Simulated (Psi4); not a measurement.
# Single-point calculation, with input and output: SiClOF2 (part 1 of 2)

SiClOF2, multiplicity 2, SMILES [O][Si](F)(F)Cl, computed with PBE0/cc-pVTZ, UKS (Psi4 1.11).

The geometry comes from this level: PBE0-D4/def2-TZVP.

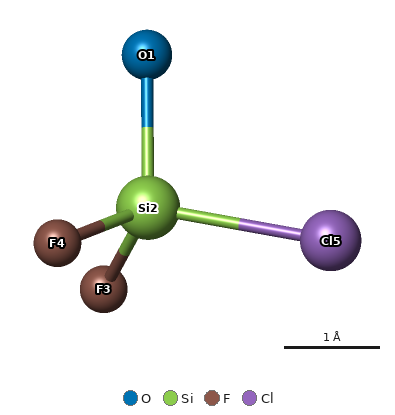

The input geometry (ball-and-stick view, seen at a tilt; atoms are numbered from 1 in the order of the input). Bond lengths as drawn: Cl–Si 2.01 Å, F–Si 1.57 Å and O–Si 1.64 Å.

## The input (clf2osi.py)
```python
import psi4

psi4.set_memory('1600 MB')
psi4.set_num_threads(1)
psi4.core.set_output_file('output.dat', False)

m = psi4.geometry("""
0 2
O     -0.173100     0.048700     1.622400
Si     0.071000    -0.092200     0.005600
F     -0.374600    -1.493300    -0.542700
F      1.581700     0.074400    -0.383900
Cl    -1.055100     1.388700    -0.742800
units angstrom
symmetry c1
""")

psi4.set_options(dict(basis='cc-pVTZ', reference='uks', scf_type='df', basis_guess=True))

E, wfn = psi4.energy('pbe0', molecule=m, return_wfn=True)
print(f'total energy {E:.8f} hartree = {E * 27.211386:.5f} eV')
for k, v in sorted(psi4.core.scalar_variables().items()):
    print(f'{k:45s} {v:18.10f}')
```

Launched with:
```bash
python clf2osi.py
```

## Output
```
//>>>>>>>>>>>>>>>>>>>>>>>>>>>>>>>>>>>//
  //      Guess SCF, pcseg-0 Basis     //
  //<<<<<<<<<<<<<<<<<<<<<<<<<<<<<<<<<<<//

   => Loading Basis Set <=

    Name: PCSEG-0
    Role: ORBITAL
    Keyword: BASIS

         ---------------------------------------------------------
                           SCF Castup computation
         ---------------------------------------------------------
                                   SCF
                              UKS Reference
                        1 Threads,   1525 MiB Core
         ---------------------------------------------------------

  ==> Geometry <==

    Molecular point group: c1
    Full point group: C1

    Geometry (in Angstrom), charge = 0, multiplicity = 2:

       Center              X                  Y                   Z               Mass
    ------------   -----------------  -----------------  -----------------  -----------------
         O           -0.047006814124    -0.120654494153     1.771812838920    15.994914619570
         SI           0.197093185876    -0.261554494153     0.155012838920    27.976926534650
         F           -0.248506814124    -1.662654494153    -0.393287161080    18.998403162730
         F            1.707793185876    -0.094954494153    -0.234487161080    18.998403162730
         CL          -0.929006814124     1.219345505847    -0.593387161080    34.968852682000

  Running in c1 symmetry.

  Rotational constants: A =      0.13944  B =      0.08390  C =      0.08347 [cm^-1]
  Rotational constants: A =   4180.15864  B =   2515.11480  C =   2502.41948 [MHz]
  Nuclear repulsion =  309.297036644550076

  Charge       = 0
  Multiplicity = 2
  Electrons    = 57
  Nalpha       = 29
  Nbeta        = 28

  ==> Algorithm <==

  SCF Algorithm Type is DF.
  DIIS enabled.
  MOM disabled.
  Fractional occupation disabled.
  Guess Type is SAD.
  Energy threshold   = 1.00e-06
  Density threshold  = 1.00e-06
  Integral threshold = 1.00e-12

  ==> Primary Basis <==

  Basis Set: PCSEG-0
    Blend: PCSEG-0
    Number of shells: 29
    Number of basis functions: 53
    Number of Cartesian functions: 53
    Spherical Harmonics?: true
    Max angular momentum: 1

  ==> DFT Potential <==

   => LibXC <=

    Version 7.1.2

   => Composite Functional: PBE0 <=

    PBE0 Hyb-GGA Exchange-Correlation Functional

    Deriv               =              1
    GGA                 =           TRUE
    Meta                =          FALSE

    Exchange Hybrid     =           TRUE
    MP2 Hybrid          =          FALSE

   => Exchange Functionals <=

    0.7500   Perdew, Burke & Ernzerhof

   => Exact (HF) Exchange <=

    0.2500               HF

   => Correlation Functionals <=

    1.0000   Perdew, Burke & Ernzerhof

   => LibXC Density Thresholds  <==

    XC_HYB_GGA_XC_PBEH:  1.00E-15

   => Molecular Quadrature <=

    Radial Scheme          =       TREUTLER
    Pruning Scheme         =           NONE
    Nuclear Scheme         =       TREUTLER

    Blocking Scheme        =         OCTREE
    BS radius alpha        =              1
    Pruning alpha          =              1
    Radial Points          =             75
    Spherical Points       =            302
    Total Points           =         107248
    Total Blocks           =            878
    Max Points             =            256
    Max Functions          =             50
    Weights Tolerance      =       1.00E-15

   => Loading Basis Set <=

    Name: (PCSEG-0 AUX)
    Role: JKFIT
    Keyword: DF_BASIS_SCF

  ==> Integral Setup <==

  DFHelper Memory: AOs need 0.012 GiB; user supplied 1.002 GiB.
  SCF_SUBTYPE=INCORE selected. In-core MEM_DF algorithm will be used.
  Using in-core AOs.

  ==> MemDFJK: Density-Fitted J/K Matrices <==

    J tasked:                   Yes
    K tasked:                   Yes
    wK tasked:                   No
    Memory [MiB]:              1026
    Algorithm:                 Core
    Schwarz Cutoff:           1E-12
    Mask sparsity (%):       6.1944
    Fitting Condition:        1E-10

   => Auxiliary Basis Set <=

  Basis Set: (PCSEG-0 AUX)
    Blend: DEF2-UNIVERSAL-JKFIT
    Number of shells: 151
    Number of basis functions: 487
    Number of Cartesian functions: 589
    Spherical Harmonics?: true
    Max angular momentum: 4

  Cached 100.0% of DFT collocation blocks in 0.115 [GiB].

  Minimum eigenvalue in the overlap matrix is 3.1001113516E-02.
  Reciprocal condition number of the overlap matrix is 9.3202934932E-03.
    Using symmetric orthogonalization.

  ==> Pre-Iterations <==

  SCF Guess: Superposition of Atomic Densities via on-the-fly atomic UHF (no occupation information).

   -------------------------
    Irrep   Nso     Nmo
   -------------------------
     A         53      53
   -------------------------
    Total      53      53
   -------------------------

  ==> Iterations <==

                           Total Energy        Delta E     RMS |[F,P]|

   @DF-UKS iter SAD: -1022.13095547826867   -1.02213e+03   0.00000e+00
   @DF-UKS iter   1: -1022.05315020306375    7.78053e-02   1.62731e-02 ADIIS/DIIS
   @DF-UKS iter   2: -1019.92059427810909    2.13256e+00   4.05847e-02 ADIIS/DIIS
   @DF-UKS iter   3: -1022.35650254026382   -2.43591e+00   9.30240e-03 ADIIS/DIIS
   @DF-UKS iter   4: -1022.42797677651879   -7.14742e-02   4.38103e-03 ADIIS/DIIS
   @DF-UKS iter   5: -1022.44747762930024   -1.95009e-02   1.45684e-03 ADIIS/DIIS
   @DF-UKS iter   6: -1022.45088151047435   -3.40388e-03   1.95104e-04 ADIIS/DIIS
   @DF-UKS iter   7: -1022.45093986213453   -5.83517e-05   1.30157e-04 ADIIS/DIIS
   @DF-UKS iter   8: -1022.45096756294106   -2.77008e-05   1.94821e-05 DIIS
   @DF-UKS iter   9: -1022.45096873090836   -1.16797e-06   4.28641e-06 DIIS
   @DF-UKS iter  10: -1022.45096880185929   -7.09509e-08   1.09131e-06 DIIS
   @DF-UKS iter  11: -1022.45096880692711   -5.06782e-09   5.52914e-07 DIIS
  Energy and wave function converged.

  ==> Post-Iterations <==

   Electrons on quadrature grid:
      Nalpha   =   28.9999956303 ; deviation = -4.370e-06
      Nbeta    =   27.9999952036 ; deviation = -4.796e-06
      Ntotal   =   56.9999908339 ; deviation = -9.166e-06

   @Spin Contamination Metric:   1.908896385E-03
   @S^2 Expected:                7.500000000E-01
   @S^2 Observed:                7.519088964E-01
   @S   Expected:                5.000000000E-01
   @S   Observed:                5.000000000E-01

    Orbital Energies [Eh]
    ---------------------

    Alpha Occupied:

       1A   -101.718018     2A    -66.415116     3A    -24.826881
       4A    -24.826713     5A    -19.330753     6A     -9.474037
       7A     -7.341712     8A     -7.332566     9A     -7.331581
      10A     -5.462946    11A     -3.880640    12A     -3.878902
      13A     -3.878515    14A     -1.301322    15A     -1.275622
      16A     -1.102024    17A     -0.925350    18A     -0.621631
      19A     -0.557813    20A     -0.551938    21A     -0.536006
      22A     -0.496565    23A     -0.487901    24A     -0.482199
      25A     -0.469839    26A     -0.445301    27A     -0.422259
      28A     -0.400150    29A     -0.397208

    Alpha Virtual:

      30A     -0.006586    31A      0.076741    32A      0.082773
      33A      0.105442    34A      0.208294    35A      0.536652
      36A      0.588632    37A      0.596532    38A      0.603104
      39A      0.961142    40A      0.969674    41A      1.074112
      42A      1.095189    43A      1.307145    44A      1.355167
      45A      1.504146    46A      1.516991    47A      1.650183
      48A      1.726801    49A      1.864960    50A      1.927966
      51A      1.966069    52A      2.001680    53A      2.172872

    Beta Occupied:

       1A   -101.717403     2A    -66.415421     3A    -24.826768
       4A    -24.826600     5A    -19.306159     6A     -9.473476
       7A     -7.340609     8A     -7.331306     9A     -7.331246
      10A     -5.463328    11A     -3.881045    12A     -3.879218
      13A     -3.879063    14A     -1.300843    15A     -1.275338
      16A     -1.032881    17A     -0.919672    18A     -0.618224
      19A     -0.557273    20A     -0.540399    21A     -0.528804
      22A     -0.486738    23A     -0.481081    24A     -0.475088
      25A     -0.431994    26A     -0.408707    27A     -0.402198
      28A     -0.384355

    Beta Virtual:

      29A     -0.224774    30A     -0.002514    31A      0.084832
      32A      0.087902    33A      0.120017    34A      0.211733
      35A      0.538878    36A      0.591395    37A      0.595703
      38A      0.605156    39A      0.967481    40A      0.970768
      41A      1.087536    42A      1.118133    43A      1.315942
      44A      1.455432    45A      1.523193    46A      1.527663
      47A      1.661428    48A      1.727593    49A      1.865609
      50A      1.935602    51A      1.966372    52A      2.004244
      53A      2.175948

    Final Occupation by Irrep:
              A
    DOCC [    28 ]
    SOCC [     1 ]
    NA   [    29 ]
    NB   [    28 ]

  @DF-UKS Final Energy: -1022.45096880692711

   => Energetics <=

    Nuclear Repulsion Energy =            309.2970366445500758
    One-Electron Energy =               -2029.9204069605591485
    Two-Electron Energy =                 757.2442402771506522
    DFT Exchange-Correlation Energy =     -59.0718387680685311
    Empirical Dispersion Energy =           0.0000000000000000
    VV10 Nonlocal Energy =                  0.0000000000000000
    Total Energy =                      -1022.4509688069271078

  UHF NO Occupations:
  HONO-2 :   27  A 1.9997203
  HONO-1 :   28  A 1.9996325
  HONO-0 :   29  A 1.0000000
  LUNO+0 :   30  A 0.0003675
  LUNO+1 :   31  A 0.0002797
  LUNO+2 :   32  A 0.0002354
  LUNO+3 :   33  A 0.0000695

Computation Completed

  //>>>>>>>>>>>>>>>>>>>>>>>>>>>>>>>>>>>//
  //                PBE0               //
  //<<<<<<<<<<<<<<<<<<<<<<<<<<<<<<<<<<<//

   => Loading Basis Set <=

    Name: CC-PVTZ
    Role: ORBITAL
    Keyword: BASIS

         ---------------------------------------------------------
                                   SCF
                              UKS Reference
                        1 Threads,   1525 MiB Core
         ---------------------------------------------------------

  ==> Geometry <==

    Molecular point group: c1
    Full point group: C1

    Geometry (in Angstrom), charge = 0, multiplicity = 2:

       Center              X                  Y                   Z               Mass
    ------------   -----------------  -----------------  -----------------  -----------------
         O           -0.047006814124    -0.120654494153     1.771812838920    15.994914619570
         SI           0.197093185876    -0.261554494153     0.155012838920    27.976926534650
         F           -0.248506814124    -1.662654494153    -0.393287161080    18.998403162730
         F            1.707793185876    -0.094954494153    -0.234487161080    18.998403162730
         CL          -0.929006814124     1.219345505847    -0.593387161080    34.968852682000

  Running in c1 symmetry.

  Rotational constants: A =      0.13944  B =      0.08390  C =      0.08347 [cm^-1]
  Rotational constants: A =   4180.15864  B =   2515.11480  C =   2502.41948 [MHz]
  Nuclear repulsion =  309.297036644550076

  Charge       = 0
  Multiplicity = 2
  Electrons    = 57
  Nalpha       = 29
  Nbeta        = 28

  ==> Algorithm <==

  SCF Algorithm Type is DF.
  DIIS enabled.
  MOM disabled.
  Fractional occupation disabled.
  Guess Type is SAD.
  Energy threshold   = 1.00e-06
  Density threshold  = 1.00e-06
  Integral threshold = 1.00e-12

  ==> Primary Basis <==

  Basis Set: CC-PVTZ
    Blend: CC-PVTZ
    Number of shells: 54
    Number of basis functions: 158
    Number of Cartesian functions: 183
    Spherical Harmonics?: true
    Max angular momentum: 3

  ==> DFT Potential <==

   => LibXC <=

    Version 7.1.2

   => Composite Functional: PBE0 <=

    PBE0 Hyb-GGA Exchange-Correlation Functional

    Deriv               =              1
    GGA                 =           TRUE
    Meta                =          FALSE

    Exchange Hybrid     =           TRUE
    MP2 Hybrid          =          FALSE

   => Exchange Functionals <=

    0.7500   Perdew, Burke & Ernzerhof

   => Exact (HF) Exchange <=

    0.2500               HF

   => Correlation Functionals <=

    1.0000   Perdew, Burke & Ernzerhof

   => LibXC Density Thresholds  <==

    XC_HYB_GGA_XC_PBEH:  1.00E-15

   => Molecular Quadrature <=

    Radial Scheme          =       TREUTLER
    Pruning Scheme         =           NONE
    Nuclear Scheme         =       TREUTLER
```

Cost: the Psi4 run behind this (5 atoms in its input) took 15 s of wall time on one thread of Intel Xeon at 2.6 GHz (Ice Lake). The host was shared with other jobs, which can slow a run.
